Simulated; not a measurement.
**WH₅ClO₄: geometry relaxation (part 2 of 2)**

Continued. System: WH₅ClO₄. Method: RKS BHLYP-D4/def2-SVP. It belongs to a series of runs on one base structure; here: end point A relaxed.

Geometry of the input (Å):
```
W  0.0205  -0.3332  0.0485
H  0.0578  0.3687  1.5942
O  1.8299  -0.5542  0.6194
H  2.3188  0.1361  1.0669
Cl 0.5411  2.1022  -0.0321
O  -1.7917  -0.0845  0.2934
H  -2.3662  0.2846  0.9615
O  -0.0900  -2.1899  0.2052
H  0.6270  -2.8064  0.3516
O  0.1635  0.0365  -1.7754
H  0.3387  0.9272  -2.0957
```

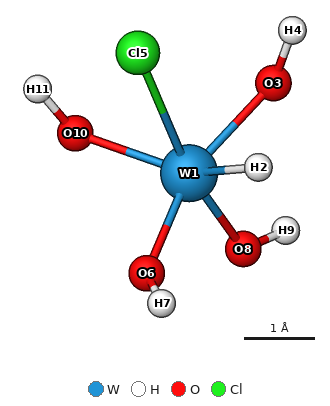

Fig. 1: The geometry at step 5 of the log (ball-and-stick view, seen at a tilt; atoms are numbered from 1 in the order of the input).

## Trajectory as extended XYZ (Å, eV, eV/Å), 8 frames, from step=1 to step=8
```
11
Properties=species:S:1:pos:R:3:forces:R:3 step=1 energy=-22603.74329
W     0.0205   -0.3332    0.0485    0.8650   0.2215   0.8555
H     0.0578    0.3687    1.5942   -0.3634  -0.0965  -0.4017
O     1.8299   -0.5542    0.6194   -0.4722  -0.0345  -0.4135
H     2.3188    0.1361    1.0669   -0.0435  -0.0673  -0.0439
Cl    0.5411    2.1022   -0.0321    0.0116   0.0007  -0.0050
O    -1.7917   -0.0845    0.2934   -0.0343   0.0285   0.0358
H    -2.3662    0.2846    0.9615    0.0322  -0.0332  -0.0449
O    -0.0900   -2.1899    0.2052    0.0027  -0.0077   0.0011
H     0.6270   -2.8064    0.3516    0.0161  -0.0079   0.0069
O     0.1635    0.0365   -1.7754    0.0037  -0.0013   0.0094
H     0.3387    0.9272   -2.0957   -0.0178  -0.0022   0.0004
11
Properties=species:S:1:pos:R:3:forces:R:3 step=2 energy=-22603.72183 accepted=F
W     0.0452   -0.3188    0.0720   -0.0908  -0.1305  -0.3838
H    -0.1341    0.4076    1.5623    0.6230   0.0216   0.2398
O     1.8513   -0.5884    0.5613   -0.2081   0.3379   0.3707
H     2.3646    0.0760    1.0196    0.1097  -0.0355  -0.0647
Cl    0.5719    2.1147   -0.0200    0.0614  -0.0678   0.0842
O    -1.7719   -0.0854    0.3010   -0.3372  -0.0762  -0.2323
H    -2.3578    0.2659    0.9679    0.0233  -0.0419  -0.0448
O    -0.0684   -2.1767    0.2264   -0.1029  -0.0617   0.0780
H     0.6469   -2.7937    0.3799    0.0099   0.0409  -0.0305
O     0.1760    0.0460   -1.7537   -0.0703   0.0566  -0.0285
H     0.3256    0.9398   -2.0791   -0.0181  -0.0434   0.0119
11
Properties=species:S:1:pos:R:3:forces:R:3 step=3 energy=-22603.78086
W     0.0341   -0.3245    0.0666    0.2320  -0.0835   0.0299
H    -0.0283    0.3908    1.5793    0.0354  -0.0195   0.0108
O     1.8346   -0.5667    0.5929   -0.1499   0.0942   0.0596
H     2.3506    0.1182    1.0177    0.0185  -0.0636  -0.0538
Cl    0.5893    2.1009   -0.0030   -0.0065   0.0055  -0.0224
O    -1.7866   -0.0923    0.2815   -0.1086   0.0675   0.0096
H    -2.3769    0.2623    0.9432    0.0164  -0.0435  -0.0437
O    -0.0832   -2.1815    0.2280   -0.0186  -0.0393   0.0419
H     0.6333   -2.7992    0.3722    0.0140   0.0167  -0.0084
O     0.1665    0.0424   -1.7585   -0.0311   0.1105  -0.0268
H     0.3161    0.9368   -2.0823   -0.0015  -0.0449   0.0034
11
Properties=species:S:1:pos:R:3:forces:R:3 step=4 energy=-22603.78324
W     0.0359   -0.3253    0.0709    0.0437  -0.0259  -0.1110
H    -0.0288    0.3869    1.5833    0.0245   0.0141   0.0250
O     1.8308   -0.5717    0.5986   -0.0204   0.1132   0.0608
H     2.3613    0.1166    0.9999    0.0062  -0.0686  -0.0427
Cl    0.5867    2.1022   -0.0103    0.0184   0.0013   0.0473
O    -1.7875   -0.0891    0.2752   -0.0474   0.0329   0.0277
H    -2.3835    0.2557    0.9367    0.0151  -0.0353  -0.0389
O    -0.0843   -2.1824    0.2371   -0.0325  -0.0263   0.0307
H     0.6337   -2.7997    0.3755    0.0125   0.0170  -0.0029
O     0.1646    0.0499   -1.7538   -0.0027   0.0141  -0.0097
H     0.3205    0.9438   -2.0755   -0.0175  -0.0366   0.0140
11
Properties=species:S:1:pos:R:3:forces:R:3 step=5 energy=-22603.78506
W     0.0373   -0.3250    0.0723   -0.0617  -0.0058  -0.0737
H    -0.0304    0.3874    1.5839    0.0010   0.0033   0.0238
O     1.8283   -0.5726    0.6023    0.0809   0.0968   0.0589
H     2.3745    0.1179    0.9792   -0.0285  -0.0818  -0.0418
Cl    0.5955    2.1010    0.0015    0.0175   0.0011   0.0186
O    -1.7887   -0.0875    0.2659   -0.0070   0.0174   0.0293
H    -2.3918    0.2452    0.9269    0.0169  -0.0269  -0.0336
O    -0.0874   -2.1817    0.2476   -0.0258  -0.0168   0.0204
H     0.6321   -2.7980    0.3823    0.0121   0.0153   0.0021
O     0.1647    0.0526   -1.7519    0.0076   0.0255  -0.0107
H     0.3152    0.9477   -2.0723   -0.0131  -0.0282   0.0067
11
Properties=species:S:1:pos:R:3:forces:R:3 step=6 energy=-22603.78616
W     0.0379   -0.3236    0.0724   -0.0575   0.0252  -0.0356
H    -0.0362    0.3863    1.5853   -0.0093  -0.0034   0.0122
O     1.8277   -0.5741    0.6036    0.1182   0.0789   0.0539
H     2.3912    0.1151    0.9583   -0.0760  -0.0964  -0.0491
Cl    0.6118    2.0998    0.0120   -0.0005  -0.0085   0.0054
O    -1.7902   -0.0873    0.2547    0.0107   0.0149   0.0293
H    -2.4021    0.2282    0.9158    0.0204  -0.0198  -0.0313
O    -0.0916   -2.1795    0.2605   -0.0163  -0.0020   0.0055
H     0.6306   -2.7926    0.3961    0.0146   0.0137   0.0064
O     0.1648    0.0590   -1.7510   -0.0046   0.0181   0.0009
H     0.3056    0.9559   -2.0701    0.0002  -0.0208   0.0023
11
Properties=species:S:1:pos:R:3:forces:R:3 step=7 energy=-22603.78713
W     0.0342   -0.3213    0.0706   -0.0170  -0.0536   0.0130
H    -0.0427    0.3763    1.5901   -0.0067   0.0078  -0.0018
O     1.8254   -0.5857    0.6000    0.0338   0.0103   0.0082
H     2.3922    0.1078    0.9351   -0.0049  -0.0131  -0.0047
Cl    0.6256    2.0917    0.0225    0.0075   0.0278   0.0083
O    -1.7935   -0.0860    0.2482    0.0104   0.0110   0.0029
H    -2.4117    0.2222    0.9060   -0.0061  -0.0149  -0.0021
O    -0.0917   -2.1776    0.2685   -0.0114   0.0152  -0.0075
H     0.6454   -2.7700    0.4176    0.0008   0.0066   0.0053
O     0.1617    0.0665   -1.7515   -0.0083   0.0194  -0.0128
H     0.3048    0.9631   -2.0695    0.0020  -0.0164  -0.0088
11
Properties=species:S:1:pos:R:3:forces:R:3 step=8 energy=-22603.78764
W     0.0337   -0.3180    0.0696   -0.0136   0.0036   0.0125
H    -0.0481    0.3758    1.5913    0.0016  -0.0038  -0.0080
O     1.8258   -0.5928    0.5970   -0.0066  -0.0074  -0.0063
H     2.4013    0.1004    0.9166   -0.0029   0.0040   0.0034
Cl    0.6385    2.0925    0.0327    0.0058   0.0007  -0.0064
O    -1.7947   -0.0851    0.2411    0.0042   0.0087   0.0116
H    -2.4217    0.1995    0.9014    0.0038  -0.0124  -0.0083
O    -0.0967   -2.1733    0.2748    0.0191  -0.0079   0.0004
H     0.6464   -2.7553    0.4379   -0.0163   0.0105  -0.0020
O     0.1573    0.0745   -1.7523    0.0124   0.0096   0.0077
H     0.3078    0.9689   -2.0723   -0.0073  -0.0057  -0.0046
```

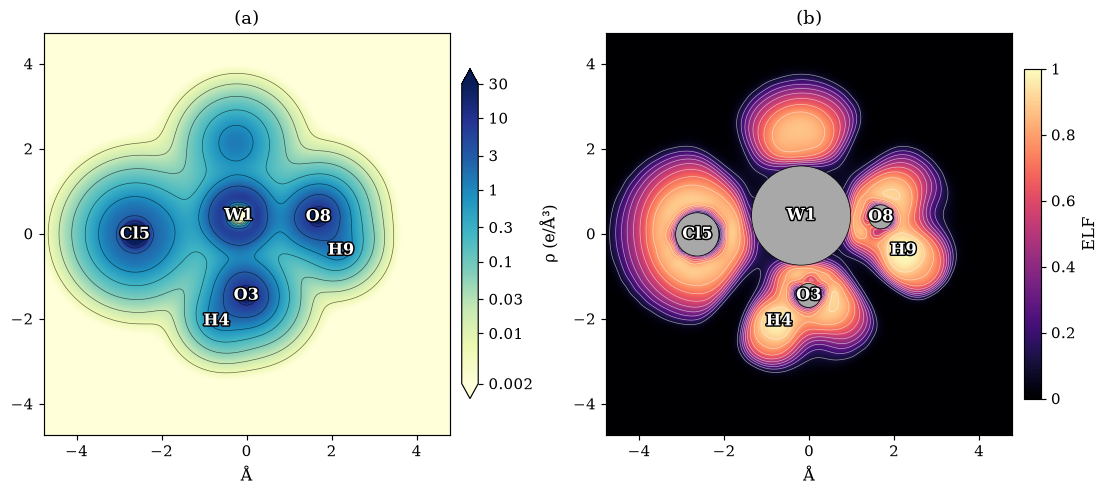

Fig. 2: (a) total electron density; (b) ELF on the plane of atoms O3, W1 and O8. Grey discs, where drawn, cover atomic cores. Atoms in the plane: W, O, H and Cl. O–H (0.96 Å): ρ is about 3.8 e/Å³ halfway, with its minimum of 2.4 e/Å³ about 0.8 Å from O; the ELF climbs to about 1 towards the hydrogen, as it does in any bond to H (a covalent bond by its length).

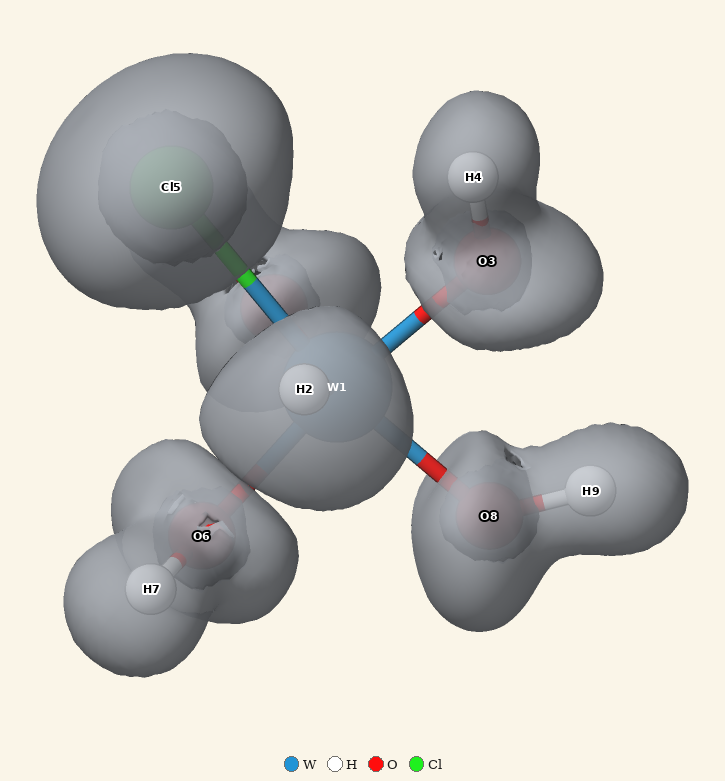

Fig. 3: Isosurface of the ELF at 0.75 (grey), seen face on. Core shells and regions of very low density are left out. Values along some short contacts: W–O (1.85 Å): the ELF peaks at about 0.85 in the valence shell of O, 0.6 Å from its nucleus, and drops to about 0.30 between the two atoms. W–Cl (2.49 Å): the ELF peaks at about 0.90 in the valence shell of Cl, 0.8 Å from its nucleus, and is about 0.40 at the midpoint.

## Key numbers

- outcome: converged
- total energy: −22603.7879 eV
- mean-field energy: −22603.3828 eV
- largest force (length of the vector) at the end: 0.021 eV/Å
- hardware: 4 threads of Arm Neoverse V1, 24 GiB of memory available, shared host
- wall time: 29 s (CPU time 1.8 min)
- peak memory: 0.35 GiB
